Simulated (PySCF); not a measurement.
# C3H5NO (N-vinylformamide) at 6 levels

Wanted: a comparison of 6 runs (HF/STO-3G, HF/def2-SVP, PBE/3-21G, SVWN5/pcseg-1, TPSSh/6-31+G*, MP2/6-311G**) of C3H5NO (N-vinylformamide). The job is set up through a Python script.

Program for the calculation: PySCF 2.14.0.

### Step 1. Starting point

C3H5NO: 10 atoms, total charge 0, spin state singlet. SMILES: `C=CNC=O`. The shape is that of a GFN2-xTB optimisation. This is one conformer, not always the lowest.

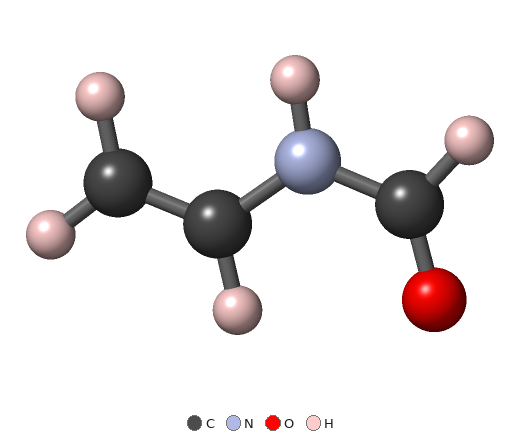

Viewed from a chosen angle; carbon dark grey, nitrogen light blue, oxygen red, hydrogen pink.

### Step 2. Energy and forces at HF/STO-3G (run 1)

File job.py:

```python
from pyscf import gto

mol = gto.Mole()
mol.atom = '''
C      0.285386     1.167586     3.223646
C     -0.452495    -0.161628     1.238621
N      0.475663     0.205942    -1.189620
C     -0.291793    -1.174087    -3.211212
O     -1.833015    -2.844057    -3.159830
H      1.677491     2.646070     3.077400
H     -0.485471     0.814094     5.065978
H     -1.843844    -1.650808     1.339608
H      1.785527     1.574917    -1.422472
H      0.682531    -0.578048    -4.962100
'''
mol.verbose = 4
mol.charge = 0
mol.unit = 'bohr'
mol.basis = 'sto-3g'
mol.max_memory = 1860
mol.build()

mf = mol.RHF()
mf.conv_tol = 1e-10
mf.kernel()
if not mf.converged:
    mf = mf.newton().run(mf.mo_coeff, mf.mo_occ)

etot = mf.e_tot
print('E(%s) = %.9f' % ('HF', etot))
grad = mf.nuc_grad_method().kernel()
mf.analyze()
```

Launch:

```
$ OMP_NUM_THREADS=1 python job.py
```

The program printed:

```text
PySCF version 2.14.0

[... 80 lines left out ...]
Total Energy =                        -242.630058891292322
[... 8 lines left out ...]
MO #2   energy= -15.3857647543227  occ= 2
[... 6 lines left out ...]
MO #9   energy= -0.805303042204958 occ= 2
[... 6 lines left out ...]
MO #16  energy= -0.484531733402233 occ= 2
[... 6 lines left out ...]
MO #23  energy= 0.587438275507273  occ= 0
[... 6 lines left out ...]
MO #30  energy= 1.04123569719885   occ= 0
[... 43 lines left out ...]
Dipole moment(X, Y, Z, Debye):  1.58477,  1.71343, -0.06810
```

Wall time 1.7 s (1 thread of Intel Xeon at 2.70GHz, shared host); peak memory 0.12 GiB.

### Step 3. Energy and forces at HF/def2-SVP (run 2)

File start.xyz:

```xyz
10
C3H5NO
C      0.151020     0.617860     1.705880
C     -0.239450    -0.085530     0.655450
N      0.251710     0.108980    -0.629520
C     -0.154410    -0.621300    -1.699300
O     -0.969990    -1.505010    -1.672110
H      0.887690     1.400240     1.628490
H     -0.256900     0.430800     2.680800
H     -0.975720    -0.873570     0.708890
H      0.944860     0.833410    -0.752740
H      0.361180    -0.305890    -2.625830
```

File job.py:

```python
import pyscf.grad
from pyscf import gto, scf

mol = gto.M(
    atom='start.xyz',
    max_memory=1860,
    basis='def2-svp',
    verbose=3,
)

calc0 = scf.RHF(mol)
calc0.conv_tol = 1e-10
calc0.kernel()
if not calc0.converged:
    calc0 = calc0.newton().run(calc0.mo_coeff, calc0.mo_occ)

energy = calc0.e_tot
print('Final energy', energy)
grad = calc0.Gradients().kernel()
calc0.analyze()
```

Launch:

```
$ OMP_NUM_THREADS=1 python job.py
```

The program printed:

```text
converged SCF energy = -245.630519083033
[... 24 lines left out ...]
MO #15  energy= -0.602970635597442 occ= 2
[... 15 lines left out ...]
MO #31  energy= 0.554645671891887  occ= 0
[... 15 lines left out ...]
MO #47  energy= 1.10872593305406   occ= 0
[... 15 lines left out ...]
MO #63  energy= 1.95456265361264   occ= 0
[... 15 lines left out ...]
MO #79  energy= 2.7192335580384    occ= 0
[... 15 lines left out ...]
MO #95  energy= 4.08418424824792   occ= 0
[... 11 lines left out ...]
Dipole moment(X, Y, Z, Debye):  2.44262,  2.72063,  0.19643
```

It took 14 s on 1 thread of Intel Xeon at 2.70GHz, shared host; peak memory 0.2 GiB.

Run 3 isn't shown in full; the table further down has it.

### Step 4. Energy and forces at SVWN5/pcseg-1 (run 4)

File calc.py:

```python
# n-vinylformamide
import pyscf.grad
from pyscf import gto, dft

system = gto.M(
    atom='''
C    0.151020   0.617860   1.705880
C   -0.239450  -0.085530   0.655450
N    0.251710   0.108980  -0.629520
C   -0.154410  -0.621300  -1.699300
O   -0.969990  -1.505010  -1.672110
H    0.887690   1.400240   1.628490
H   -0.256900   0.430800   2.680800
H   -0.975720  -0.873570   0.708890
H    0.944860   0.833410  -0.752740
H    0.361180  -0.305890  -2.625830
''',
    verbose=4,
    basis='pcseg-1',
    max_memory=1860,
    charge=0,
)

mf = dft.RKS(system, xc='svwn')
mf.grids.level = 5
mf.conv_tol = 1e-10
mf.kernel()
if not mf.converged:
    mf = mf.newton().run(mf.mo_coeff, mf.mo_occ)

energy = mf.e_tot
print('E = %.10f Eh' % energy)
grad = mf.Gradients().kernel()
mf.analyze()
```

Launch:

```
$ OMP_NUM_THREADS=1 python calc.py
```

The program printed:

```text
PySCF version 2.14.0

[... 113 lines left out ...]
MO #5   energy= -9.77402703266322  occ= 2
[... 17 lines left out ...]
MO #23  energy= 0.0416805522127759 occ= 0
[... 17 lines left out ...]
MO #41  energy= 0.595929080771184  occ= 0
[... 17 lines left out ...]
MO #59  energy= 1.43656974797514   occ= 0
[... 17 lines left out ...]
MO #77  energy= 2.22617586227898   occ= 0
[... 17 lines left out ...]
MO #95  energy= 3.57451552350624   occ= 0
[... 108 lines left out ...]
Dipole moment(X, Y, Z, Debye):  2.21595,  2.57682,  0.58592
```

Wall time 32 s (1 thread of Intel Xeon at 2.70GHz, shared host); peak memory 0.53 GiB.

Run 5 isn't shown in full; the table further down has it.

### Step 5. Energy and forces at MP2/6-311G(d,p) (run 6)

File job.py:

```python
from pyscf import gto, scf, mp

molecule = gto.M(
    atom='''
C      0.285386     1.167586     3.223646
C     -0.452495    -0.161628     1.238621
N      0.475663     0.205942    -1.189620
C     -0.291793    -1.174087    -3.211212
O     -1.833015    -2.844057    -3.159830
H      1.677491     2.646070     3.077400
H     -0.485471     0.814094     5.065978
H     -1.843844    -1.650808     1.339608
H      1.785527     1.574917    -1.422472
H      0.682531    -0.578048    -4.962100
''',
    verbose=4,
    unit='bohr',
    basis='6-311g**',
    max_memory=1860,
)

myscf = scf.RHF(molecule)
myscf.conv_tol = 1e-10
myscf.kernel()
if not myscf.converged:
    myscf = myscf.newton().run(myscf.mo_coeff, myscf.mo_occ)

pt = mp.MP2(myscf, frozen=5).run()
etot = pt.e_tot
print('E = %.10f Eh' % etot)
grad = pt.nuc_grad_method().kernel()
myscf.analyze()
```

Launch:

```
$ OMP_NUM_THREADS=1 python job.py
```

The program printed:

```text
PySCF version 2.14.0

[... 104 lines left out ...]
MO #10  energy= -0.816131099247745 occ= 2
[... 21 lines left out ...]
MO #32  energy= 0.549786284864734  occ= 0
[... 21 lines left out ...]
MO #54  energy= 1.25916483572855   occ= 0
[... 21 lines left out ...]
MO #76  energy= 2.28402859485807   occ= 0
[... 21 lines left out ...]
MO #98  energy= 3.31131836996396   occ= 0
[... 21 lines left out ...]
MO #120 energy= 51.6733952763138   occ= 0
[... 133 lines left out ...]
Dipole moment(X, Y, Z, Debye):  2.44016,  2.72419,  0.22003
```

Run time: 47 s. Hardware: 1 thread of Intel Xeon at 2.70GHz, shared host; peak memory 1.2 GiB.

### Step 6. The series

```tsv
run	level	integration grid	frozen core orbitals	energy (Eh)	dipole moment (D) of the reference	HOMO energy (eV)	LUMO energy (eV)	wall time
1	HF/STO-3G	–	–	-242.630059	2.33	-7.01	7.87	1.7 s
2	HF/def2-SVP	–	–	-245.630519	3.66	-9.31	3.97	14 s
3	PBE/3-21G	5	–	-245.624823	3.07	-5.33	-0.76	24 s
4	SVWN5/pcseg-1	5	–	-245.187831	3.45	-6.01	-1.63	32 s
5	TPSSh/6-31+G* (spherical functions)	5	–	-247.302157	3.59	-6.25	-0.94	81 s
6	MP2/6-311G**	–	5	-246.660811	3.66	-9.27	3.80	47 s
```

### Step 7. Summary of results

| quantity | value |
| --- | --- |
| run 6: total energy | -246.66081 Eh |
| run 6: dipole moment (Hartree–Fock density) | 3.66 D |
| run 6: HOMO energy (Hartree–Fock orbitals) | -9.27 eV |
| run 6: LUMO energy (Hartree–Fock orbitals) | 3.80 eV |
| run 6: HOMO–LUMO gap (Hartree–Fock orbitals) | 13.06 eV |
| run 6: correlation energy (5 core orbitals frozen) | -784.3 mEh |
| run 6: largest force on an atom | 1.021 eV/Å |

Over runs 1, 2, 3, 4, 5 the dipole moment (its size) runs from 2.33 D (HF/STO-3G) to 3.66 D (HF/def2-SVP). Over runs 1, 2, 3, 4, 5 the HOMO–LUMO gap runs from 4.38 eV (SVWN5/pcseg-1) to 14.88 eV (HF/STO-3G). The two ends differ in method and basis. Totals of different functionals can't be ranked against each other. In run 1 the basis is minimal, so the values are rough. All runs together took 3.3 min, the longest 81 s.
